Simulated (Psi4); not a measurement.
# B2H4F (charge −1): property calculation

- system: B2H4F, charge −1, SMILES B[BH2-]F
- method: SCAN/def2-TZVPD, RKS (Psi4 1.11)

The geometry comes from this level: GFN2-xTB.

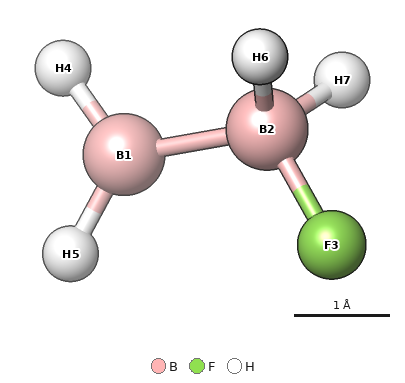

*The input geometry (ball-and-stick view, seen at a tilt; atoms are numbered from 1 in the order of the input).*

Bond lengths as drawn: B–B 1.68 Å, B–F 1.48 Å and B–H 1.19 to 1.24 Å.

Key numbers:

| quantity | value |
| --- | --- |
| outcome | converged |
| total energy | −151.982074 hartree |
| basis functions | 150 |
| HOMO | −0.32 eV |
| LUMO | 3.10 eV |
| hardware | 1 thread of Intel Xeon (Granite Rapids), 64 GiB of memory available, shared host |
| wall time | 43 s |
| peak memory | 1.2 GiB |

Input file (input.dat):
```
memory 1.6 GB

molecule mol {
  -1 1
  B     -0.557490    -0.547080    -0.606600
  B      0.368860     0.392230     0.434760
  F      1.833710     0.217080     0.299000
  H     -1.752900    -0.488230    -0.588920
  H     -0.165490    -1.324120    -1.424330
  H      0.111990     0.150390     1.619360
  H      0.161310     1.599740     0.266740
  symmetry c1
}

set {
  basis def2-TZVPD
  puream true
  scf_type direct
  dft_radial_points 99
  dft_spherical_points 590
  ints_tolerance 1e-12
  maxiter 60
}

e_tot, wfn = energy('scan', return_wfn=True)
oeprop(wfn, 'DIPOLE', 'QUADRUPOLE', 'MULLIKEN_CHARGES', 'LOWDIN_CHARGES')
print_variables()
```

Command:
```bash
psi4 -n 1 input.dat output.dat
```

Log:
```
Psi4 1.11 release

   => Loading Basis Set <=

    Name: DEF2-TZVPD
    Role: ORBITAL
    Keyword: BASIS

         ---------------------------------------------------------
                                   SCF
                              RKS Reference
                        1 Threads,   1525 MiB Core
         ---------------------------------------------------------

  ==> Geometry <==

    Molecular point group: c1
    Full point group: C1

    Geometry (in Angstrom), charge = -1, multiplicity = 1:

       Center              X                  Y                   Z               Mass
    ------------   -----------------  -----------------  -----------------  -----------------
         B           -1.247924578820    -0.599394400700    -0.687858059043    11.009305360000
         B           -0.321574578820     0.339915599300     0.353501940957    11.009305360000
         F            1.143275421180     0.164765599300     0.217741940957    18.998403162730
         H           -2.443334578820    -0.540544400700    -0.670178059043     1.007825032230
         H           -0.855924578820    -1.376434400700    -1.505588059043     1.007825032230
         H           -0.578444578820     0.098075599300     1.538101940957     1.007825032230
         H           -0.529124578820     1.547425599300     0.185481940957     1.007825032230

  Running in c1 symmetry.

  Rotational constants: A =      1.24951  B =      0.27193  C =      0.23570 [cm^-1]
  Rotational constants: A =  37459.47242  B =   8152.30262  C =   7066.24927 [MHz]
  Nuclear repulsion =   54.246339642168934

  Charge       = -1
  Multiplicity = 1
  Electrons    = 24
  Nalpha       = 12
  Nbeta        = 12

  ==> Algorithm <==

  SCF Algorithm Type is DIRECT.
  DIIS enabled.
  MOM disabled.
  Fractional occupation disabled.
  Guess Type is SAD.
  Energy threshold   = 1.00e-06
  Density threshold  = 1.00e-06
  Integral threshold = 1.00e-12

  ==> Primary Basis <==

  Basis Set: DEF2-TZVPD
    Blend: DEF2-TZVPD
    Number of shells: 60
    Number of basis functions: 150
    Number of Cartesian functions: 168
    Spherical Harmonics?: true
    Max angular momentum: 3

  ==> DFT Potential <==

   => LibXC <=

    Version 7.1.2

   => Composite Functional: SCAN <=

    Deriv               =              1
    GGA                 =           TRUE
    Meta                =           TRUE

    Exchange Hybrid     =          FALSE
    MP2 Hybrid          =          FALSE

   => Exchange Functionals <=

    1.0000   XC_MGGA_X_SCAN

   => Correlation Functionals <=

    1.0000   XC_MGGA_C_SCAN

   => LibXC Density Thresholds  <==

    XC_MGGA_C_SCAN:  1.00E-15
    XC_MGGA_X_SCAN:  1.00E-15

   => Molecular Quadrature <=

    Radial Scheme          =       TREUTLER
    Pruning Scheme         =           NONE
    Nuclear Scheme         =       TREUTLER

    Blocking Scheme        =         OCTREE
    BS radius alpha        =              1
    Pruning alpha          =              1
    Radial Points          =             99
    Spherical Points       =            590
    Total Points           =         394078
    Total Blocks           =           2877
    Max Points             =            256
    Max Functions          =            148
    Weights Tolerance      =       1.00E-15

   => Loading Basis Set <=

    Name: (DEF2-TZVPD AUX)
    Role: JKFIT
    Keyword: DF_BASIS_SCF

  Starting with a DF guess...

  ==> Integral Setup <==

  DFHelper Memory: AOs need 0.055 GiB; user supplied 0.055 GiB.
  SCF_SUBTYPE=INCORE selected. In-core MEM_DF algorithm will be used.
  Using in-core AOs.

  ==> MemDFJK: Density-Fitted J/K Matrices <==

    J tasked:                   Yes
    K tasked:                    No
    wK tasked:                   No
    Memory [MiB]:                56
    Algorithm:                 Core
    Schwarz Cutoff:           1E-12
    Mask sparsity (%):       0.5422
    Fitting Condition:        1E-10

   => Auxiliary Basis Set <=

  Basis Set: (DEF2-TZVPD AUX)
    Blend: DEF2-UNIVERSAL-JKFIT
    Number of shells: 99
    Number of basis functions: 299
    Number of Cartesian functions: 351
    Spherical Harmonics?: true
    Max angular momentum: 4

  Cached 25.0% of DFT collocation blocks in 0.936 [GiB].

  Minimum eigenvalue in the overlap matrix is 8.0289081809E-06.
  Reciprocal condition number of the overlap matrix is 7.7681514161E-07.
    Using symmetric orthogonalization.

  ==> Pre-Iterations <==

  SCF Guess: Superposition of Atomic Densities via on-the-fly atomic UHF (no occupation information).

   -------------------------
    Irrep   Nso     Nmo
   -------------------------
     A        150     150
   -------------------------
    Total     150     150
   -------------------------

  ==> Iterations <==

                           Total Energy        Delta E     RMS |[F,P]|

   @DF-RKS iter SAD:  -151.11327698924455   -1.51113e+02   0.00000e+00
   @DF-RKS iter   1:  -151.65134822851721   -5.38071e-01   4.78404e-03 DIIS/ADIIS
   @DF-RKS iter   2:  -150.41158829301503    1.23976e+00   8.74383e-03 DIIS/ADIIS
   @DF-RKS iter   3:  -151.95821986572165   -1.54663e+00   1.47737e-03 DIIS/ADIIS
   @DF-RKS iter   4:  -151.97132750439576   -1.31076e-02   9.42506e-04 DIIS/ADIIS
   @DF-RKS iter   5:  -151.98191177738670   -1.05843e-02   1.25654e-04 DIIS/ADIIS
   @DF-RKS iter   6:  -151.98209112586986   -1.79348e-04   4.50344e-05 DIIS
   @DF-RKS iter   7:  -151.98211467090007   -2.35450e-05   2.02236e-05 DIIS
   @DF-RKS iter   8:  -151.98212222686868   -7.55597e-06   4.10838e-06 DIIS
   @DF-RKS iter   9:  -151.98212252778276   -3.00914e-07   9.81291e-07 DIIS

  DF guess converged.

  ==> DirectJK: Integral-Direct J/K Matrices <==

    J tasked:                  Yes
    K tasked:                   No
    wK tasked:                  No
    Integrals threads:           1
    Screening Type:           CSAM
    Screening Cutoff:        1E-12
    Incremental Fock:           No

   @RKS iter  10:  -151.98207430810339   -1.51982e+02   8.20292e-06 DIIS
   @RKS iter  11:  -151.98207440887688   -1.00773e-07   3.60565e-07 DIIS
  Energy and wave function converged.

  ==> Post-Iterations <==

   Electrons on quadrature grid:
      Ntotal   =   23.9999989882 ; deviation = -1.012e-06

    Orbital Energies [Eh]
    ---------------------

    Doubly Occupied:

       1A    -24.199316     2A     -6.408590     3A     -6.374454
       4A     -0.860740     5A     -0.291635     6A     -0.230888
       7A     -0.154611     8A     -0.141870     9A     -0.123771
      10A     -0.104887    11A     -0.039395    12A     -0.011631

    Virtual:

      13A      0.114064    14A      0.150040    15A      0.167534
      16A      0.211836    17A      0.241040    18A      0.242524
      19A      0.245307    20A      0.251286    21A      0.265743
      22A      0.281680    23A      0.288941    24A      0.290650
      25A      0.304559    26A      0.309265    27A      0.320804
      28A      0.324423    29A      0.339802    30A      0.355135
      31A      0.369082    32A      0.390402    33A      0.408095
      34A      0.425237    35A      0.448231    36A      0.450385
      37A      0.452004    38A      0.459313    39A      0.474250
      40A      0.481324    41A      0.496229    42A      0.513454
      43A      0.515293    44A      0.533932    45A      0.534095
      46A      0.545870    47A      0.564256    48A      0.569206
      49A      0.576571    50A      0.621774    51A      0.622718
      52A      0.630311    53A      0.645014    54A      0.679100
      55A      0.698762    56A      0.727001    57A      0.736668
      58A      0.781396    59A      0.799748    60A      0.815682
      61A      0.835137    62A      0.845141    63A      0.856135
      64A      0.882981    65A      0.894788    66A      0.934544
      67A      0.957728    68A      0.981374    69A      1.020855
      70A      1.031041    71A      1.116122    72A      1.138503
      73A      1.170413    74A      1.187832    75A      1.240663
      76A      1.282823    77A      1.293262    78A      1.312916
      79A      1.338273    80A      1.401733    81A      1.434234
      82A      1.502809    83A      1.567480    84A      1.614611
      85A      1.630041    86A      1.746573    87A      1.773666
      88A      1.821955    89A      1.888269    90A      1.938154
      91A      1.950321    92A      2.017635    93A      2.045529
      94A      2.056596    95A      2.100055    96A      2.124362
      97A      2.151250    98A      2.152488    99A      2.217308
     100A      2.234205   101A      2.314166   102A      2.346628
     103A      2.358466   104A      2.374287   105A      2.409487
     106A      2.418614   107A      2.498853   108A      2.530511
     109A      2.551510   110A      2.560316   111A      2.622413
     112A      2.656038   113A      2.697232   114A      2.842440
     115A      2.945152   116A      2.950471   117A      3.042704
     118A      3.048640   119A      3.061482   120A      3.122277
     121A      3.123142   122A      3.186021   123A      3.301616
     124A      3.355787   125A      3.398089   126A      3.489301
     127A      3.500233   128A      3.563895   129A      3.592203
     130A      3.637320   131A      3.737770   132A      3.908857
     133A      4.057616   134A      4.371127   135A      5.031925
     136A      7.281054   137A      7.285417   138A      7.364949
     139A      7.373990   140A      7.523818   141A      7.545831
     142A      7.569866   143A      8.874482   144A      8.882452
     145A      9.089931   146A      9.135357   147A      9.327063
     148A     14.758199   149A     15.173971   150A     57.832828

    Final Occupation by Irrep:
              A
    DOCC [    12 ]
    NA   [    12 ]
    NB   [    12 ]

  @RKS Final Energy:  -151.98207440887688

   => Energetics <=

    Nuclear Repulsion Energy =             54.2463396421689339
    One-Electron Energy =                -321.3917434782241003
    Two-Electron Energy =                 135.3993985983472612
    DFT Exchange-Correlation Energy =     -20.2360691711689853
    Empirical Dispersion Energy =           0.0000000000000000
    VV10 Nonlocal Energy =                  0.0000000000000000
    Total Energy =                       -151.9820744088768834

Computation Completed

Properties will be evaluated at   0.000000,   0.000000,   0.000000 [a0]

Properties computed using the SCF density matrix

 Multipole Moments:

 ------------------------------------------------------------------------------------
     Multipole            Electronic (a.u.)      Nuclear  (a.u.)        Total (a.u.)
 ------------------------------------------------------------------------------------

 L = 1.  Multiply by 2.5417464519 to convert [e a0] to [Debye]
 Dipole X            :          4.0827588           -3.7130195            0.3697392
 Dipole Y            :         -0.0773342           -0.1624810           -0.2398151
 Dipole Z            :          0.0677953           -0.3104543           -0.2426590
 Magnitude           :                                                    0.5030922

 ------------------------------------------------------------------------------------

	total time  =         41 seconds =       0.68 minutes

Properties will be evaluated at   0.000000,   0.000000,   0.000000 [a0]
OEProp: No title given, name of density matrix used for the following properties is 'SCF density'

 Multipole Moments:

 ------------------------------------------------------------------------------------
     Multipole            Electronic (a.u.)      Nuclear  (a.u.)        Total (a.u.)
 ------------------------------------------------------------------------------------

 L = 1.  Multiply by 2.5417464519 to convert [e a0] to [Debye]
 Dipole X            :          4.0827588           -3.7130195            0.3697392
 Dipole Y            :         -0.0773342           -0.1624810           -0.2398151
 Dipole Z            :          0.0677953           -0.3104543           -0.2426590
 Magnitude           :                                                    0.5030922

 L = 2.  Multiply by 1.3450342976 to convert [e a0^2] to [Debye ang]
 Quadrupole XX       :       -121.5996232           97.7914667          -23.8081565
 Quadrupole XY       :        -24.0736179           23.2553053           -0.8183126
 Quadrupole XZ       :        -29.3157467           28.2197294           -1.0960173
 Quadrupole YY       :        -45.5207408           25.7449325          -19.7758083
 Quadrupole YZ       :        -22.9832268           20.9180724           -2.0651544
 Quadrupole ZZ       :        -50.6008568           30.4731846          -20.1276722
 Traceless XX        :        -49.0258829           46.4549388           -2.5709441
 Traceless YY        :         27.0529994          -25.5915954            1.4614040
 Traceless ZZ        :         21.9728835          -20.8633433            1.1095401

 ------------------------------------------------------------------------------------
  Mulliken Charges: (a.u.)
   Center  Symbol    Alpha    Beta     Spin     Total
       1     B     2.59269  2.59269  0.00000 -0.18538
       2     B     2.44429  2.44429  0.00000  0.11141
       3     F     4.75665  4.75665  0.00000 -0.51331
       4     H     0.53670  0.53670  0.00000 -0.07341
       5     H     0.53122  0.53122  0.00000 -0.06244
       6     H     0.56925  0.56925  0.00000 -0.13850
       7     H     0.56919  0.56919  0.00000 -0.13838

   Total alpha = 12.00000, Total beta = 12.00000, Total charge = -1.00000

  Lowdin Charges: (a.u.)
   Center  Symbol    Alpha    Beta     Spin     Total
       1     B     2.53373  2.53373  0.00000 -0.06747
       2     B     2.82101  2.82101  0.00000 -0.64202
       3     F     4.60769  4.60769  0.00000 -0.21539
       4     H     0.52483  0.52483  0.00000 -0.04966
       5     H     0.52267  0.52267  0.00000 -0.04533
       6     H     0.49510  0.49510  0.00000  0.00980
       7     H     0.49497  0.49497  0.00000  0.01007

  Total alpha = 12.00000, Total beta = 12.00000, Total charge = -1.00000

  Variable Map:
  ----------------------------------------------------------------------------
  "CURRENT ENERGY"              =>    -151.982074408877
  "CURRENT REFERENCE ENERGY"    =>    -151.982074408877
  "DD SOLVATION ENERGY"         =>       0.000000000000
  "DFT FUNCTIONAL TOTAL ENERGY" =>    -151.982074408877
  "DFT TOTAL ENERGY"            =>    -151.982074408877
  "DFT VV10 ENERGY"             =>       0.000000000000
  "DFT XC ENERGY"               =>     -20.236069171169
  "GRID ELECTRONS ALPHA"        =>      11.999999494107
  "GRID ELECTRONS BETA"         =>      11.999999494107
  "GRID ELECTRONS TOTAL"        =>      23.999998988213
  "NUCLEAR REPULSION ENERGY"    =>      54.246339642169
  "ONE-ELECTRON ENERGY"         =>    -321.391743478224
  "PCM POLARIZATION ENERGY"     =>       0.000000000000
  "PE ENERGY"                   =>       0.000000000000
  "SCF ITERATION ENERGY"        =>    -151.982074408877
  "SCF ITERATIONS"              =>      11.000000000000
  "SCF TOTAL ENERGY"            =>    -151.982074408877
  "TWO-ELECTRON ENERGY"         =>     135.399398598347
  "XC GRID RADIAL POINTS"       =>      99.000000000000
  "XC GRID SPHERICAL POINTS"    =>     590.000000000000
  "XC GRID TOTAL POINTS"        =>  394078.000000000000

  Array Variable Map:
  ----------------------------------------------------------------------------
  "CURRENT DIPOLE"              =>       0.369739235101 ... -0.242658987935 1 by 3
  "DIPOLE"                      =>       0.369739235101 ... -0.242658987935 1 by 3
  "QUADRUPOLE"                  =>     -23.808156464411 ... -20.127672191670 1 by 6
  "SCF DIPOLE"                  =>       0.369739235101 ... -0.242658987935 1 by 3
  "SCF TOTAL ENERGIES"          =>    -151.982074308103 ... -151.982074408877 1 by 2

    Psi4 run time: 0:00:41.70
```

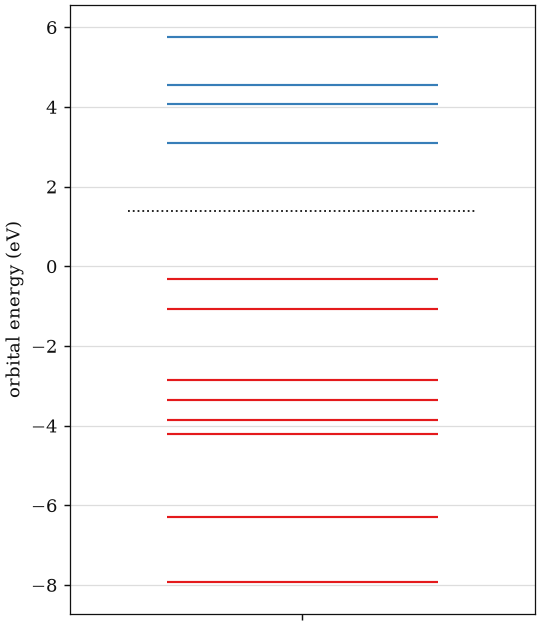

*Orbital energies near the frontier; the dotted line parts filled from empty levels, and levels within 0.02 eV of each other stand side by side.*

Highest filled −0.32 eV, lowest empty 3.10 eV, 3.42 eV apart.
